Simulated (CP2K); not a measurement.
**PM3 run of SiCl3 (SMILES Cl[Si](Cl)Cl)**

What is the vertical ionisation energy of SiCl3 at PM3? 

Program for the calculation: CP2K 2026.2.

6 further runs of the same task are left out: 5 that didn't finish, 1 set aside as unsound or not needed. Runs told in other sessions of the task aren't counted.

## (1) The system as given

The species is SiCl3 (4 atoms), meant as a doublet with charge 0. As SMILES, `Cl[Si](Cl)Cl`. Geometry: relaxed at PBE0-D4/def2-TZVP.

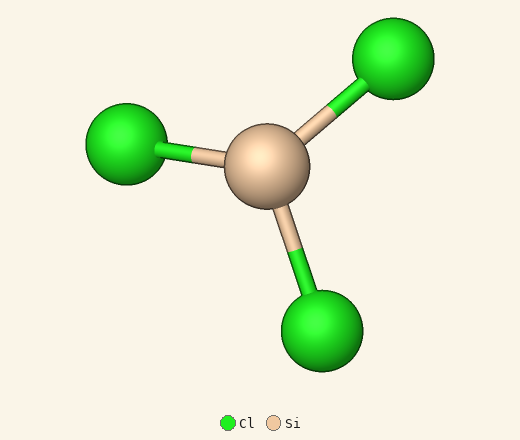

The structure, seen from a chosen angle (chlorine green, silicon light orange).

## (2) The energy at PM3

File molecule.xyz:

```xyz
4

Cl    -1.524800    -0.591600     1.030100
Si     0.116100     0.389400     0.310600
Cl     1.694700    -0.903800     0.219000
Cl    -0.286000     1.105900    -1.559700
```

File calc.inp:

```
&GLOBAL
   PROJECT calc
   RUN_TYPE ENERGY
   PRINT_LEVEL MEDIUM
&END GLOBAL
&FORCE_EVAL
   METHOD QS
   &DFT
      MULTIPLICITY 2
      UKS T
      &QS
         METHOD PM3
         EPS_DEFAULT 1.0E-10
         &SE
            &COULOMB
               CUTOFF [angstrom] 50
               RC_RANGE [angstrom] 0
            &END COULOMB
            &EXCHANGE
               CUTOFF [angstrom] 50
               RC_RANGE [angstrom] 0
            &END EXCHANGE
         &END SE
      &END QS
      &POISSON
         PERIODIC NONE
         POISSON_SOLVER ANALYTIC
      &END POISSON
      &SCF
         SCF_GUESS ATOMIC
         EPS_SCF 1.0E-06
         MAX_SCF 100
         ADDED_MOS 8
         &DIAGONALIZATION
            ALGORITHM STANDARD
         &END DIAGONALIZATION
         &MIXING
            METHOD DIRECT_P_MIXING
            ALPHA 0.4
         &END MIXING
      &END SCF
      &PRINT
         &MOMENTS
            PERIODIC F
            REFERENCE COM
            MAX_MOMENT 1
         &END MOMENTS
         &MO ON
            ENERGIES T
            OCCUPATION_NUMBERS T
            NDIGITS 6
            &EACH
               QS_SCF 0
            &END EACH
            ADD_LAST NUMERIC
         &END MO
         &HIRSHFELD OFF
         &END HIRSHFELD
      &END PRINT
   &END DFT
   &SUBSYS
      &CELL
         ABC 15.2 14 14.6
         PERIODIC NONE
      &END CELL
      &TOPOLOGY
         COORD_FILE_NAME molecule.xyz
         COORD_FILE_FORMAT XYZ
         &CENTER_COORDINATES
         &END CENTER_COORDINATES
      &END TOPOLOGY
   &END SUBSYS
&END FORCE_EVAL
```

On the command line:

```bash
OMP_NUM_THREADS=1 cp2k.psmp calc.inp > calc.out
```

The program printed:

```text
CP2K| version string:                                       CP2K version 2026.2
[...]
 GLOBAL| Method name                                                        CP2K
[...]
 GLOBAL| Run type                                                         ENERGY
[...]
 *** WARNING in qs_environment.F:2191 :: More ADDED_MOs requested for beta ***
 *** spin than available.                                                  ***
 *** WARNING in qs_environment.F:2210 :: More added MOs requested than     ***
 *** available. The full set of unoccupied MOs will be used. Use           ***
 *** 'ADDED_MOS -1' to always use all available MOs and to get rid of this ***
[...]
                             - Atoms:                                          4
[...]
                             - Spherical basis functions:                     16
[...]
 Number of electrons:                                                         13
[...]
     1 P_Mix/Diag. 0.40E+00    0.0     0.44697172       -35.0324903926 -3.50E+01
[...]
    18 DIIS/Diag.  0.17E-06    0.0     0.00000066       -37.7042786541 -8.43E-12
  *** SCF run converged in    18 steps ***
  Core-core repulsion energy [eV]:                           1058.97659011440692
  Core Hamiltonian energy [eV]:                             -1553.86964708613209
  Two-electron integral energy [eV]:                        -1062.18508503975431
  Electronic energy [eV]:                                   -2084.96218960600936
  Total energy [eV]:                                        -1025.98559949160222
  Atomic reference energy [eV]:                              1021.84466873300369
  Heat of formation [kcal/mol]:                               -95.49213939307003
[...]
 SE_DIPOLE| Moment [Debye]         -0.38719367      -1.29812436      -1.03499343
 SE_DIPOLE| Derivative [a.u.]       0.00000000       0.00000000       0.00000000
 ENERGY| Total FORCE_EVAL ( QS ) energy [hartree]            -37.704278654111960
[...]
```

Wall time 0.22 s (1 thread of Arm Neoverse V1, shared host).

## (3) The singlet cation, same level

molecule.xyz is that of step 2.

File job.inp:

```
&GLOBAL
 PROJECT_NAME job
 RUN_TYPE ENERGY
 PRINT_LEVEL MEDIUM
&END GLOBAL

&FORCE_EVAL
 METHOD QS
 &DFT
  CHARGE 1
  MULTIPLICITY 1
  ! Quickstep
  &QS
   METHOD PM3
   EPS_DEFAULT 1.0E-10
   &SE
    &COULOMB
     CUTOFF [angstrom] 50
     RC_RANGE [angstrom] 0
    &END COULOMB
    &EXCHANGE
     CUTOFF [angstrom] 50
     RC_RANGE [angstrom] 0
    &END EXCHANGE
   &END SE
  &END QS
  &POISSON
   PERIODIC NONE
   POISSON_SOLVER ANALYTIC
  &END POISSON
  ! SCF settings
  &SCF
   SCF_GUESS ATOMIC
   EPS_SCF 1.0E-06
   MAX_SCF 100
   ADDED_MOS 8
   &DIAGONALIZATION
    ALGORITHM STANDARD
   &END DIAGONALIZATION
   &MIXING
    METHOD DIRECT_P_MIXING
    ALPHA 0.4
   &END MIXING
  &END SCF
  ! extra output
  &PRINT
   &MOMENTS
    PERIODIC F
    REFERENCE COM
    MAX_MOMENT 1
   &END MOMENTS
   &MO ON
    ENERGIES T
    OCCUPATION_NUMBERS T
    NDIGITS 6
    &EACH
     QS_SCF 0
    &END EACH
    ADD_LAST NUMERIC
   &END MO
   &HIRSHFELD OFF
   &END HIRSHFELD
  &END PRINT
 &END DFT
 &SUBSYS
  ! vacuum box
  &CELL
   ABC [angstrom] 15.2 14 14.6
   PERIODIC NONE
  &END CELL
  &TOPOLOGY
   COORD_FILE_NAME molecule.xyz
   COORD_FILE_FORMAT XYZ
   &CENTER_COORDINATES
   &END CENTER_COORDINATES
  &END TOPOLOGY
 &END SUBSYS
&END FORCE_EVAL
```

On the command line:

```bash
OMP_NUM_THREADS=1 cp2k.psmp -i job.inp > job.out 2>&1
```

The program printed:

```text
CP2K| version string:                                       CP2K version 2026.2
[...]
 GLOBAL| Method name                                                        CP2K
[...]
 GLOBAL| Run type                                                         ENERGY
[...]
 *** WARNING in qs_environment.F:2210 :: More added MOs requested than     ***
 *** available. The full set of unoccupied MOs will be used. Use           ***
 *** 'ADDED_MOS -1' to always use all available MOs and to get rid of this ***
[...]
                             - Atoms:                                          4
[...]
                             - Spherical basis functions:                     16
[...]
 Number of electrons:                                                         24
[...]
     1 P_Mix/Diag. 0.40E+00    0.0     0.63457987       -34.3069340177 -3.43E+01
[...]
    16 DIIS/Diag.  0.20E-06    0.0     0.00000027       -37.3918689849 -6.12E-12
  *** SCF run converged in    16 steps ***
  Core-core repulsion energy [eV]:                           1058.97659011440692
  Core Hamiltonian energy [eV]:                             -1514.27714616694902
  Two-electron integral energy [eV]:                        -1124.36788801803800
  Electronic energy [eV]:                                   -2076.46109017596791
  Total energy [eV]:                                        -1017.48450006156111
  Atomic reference energy [eV]:                              1021.84466873300369
  Heat of formation [kcal/mol]:                               100.54788616934026
[...]
 SE_DIPOLE| Moment [Debye]         -0.99282182      -3.32963838      -2.65518335
 SE_DIPOLE| Derivative [a.u.]       0.00000000       0.00000000       0.00000000
 ENERGY| Total FORCE_EVAL ( QS ) energy [hartree]            -37.391868984877405
[...]
```

Wall time 0.2 s (1 thread of Arm Neoverse V1, shared host).

## (4) What came out

Level: PM3.

| quantity | value |
| --- | --- |
| doublet SiCl3: total energy | -37.70428 Eh |
| doublet SiCl3: dipole moment | 1.70 D |
| doublet SiCl3: HOMO energy (highest over α and β) | -8.61 eV |
| doublet SiCl3: LUMO energy (lowest over α and β) | -2.83 eV |
| doublet SiCl3: heat of formation | -95.5 kcal/mol |
| singlet cation: total energy | -37.39187 Eh |
| singlet cation: HOMO energy | -15.93 eV |
| singlet cation: LUMO energy | -8.39 eV |
| singlet cation: HOMO–LUMO gap | 7.55 eV |
| singlet cation: heat of formation | 100.5 kcal/mol |
| vertical ionisation energy (to the singlet cation) | 8.501 eV |

Removing an electron at fixed nuclei costs 8.50 eV (820 kJ/mol). Only the singlet of the ionised species was computed; a triplet could lie lower.
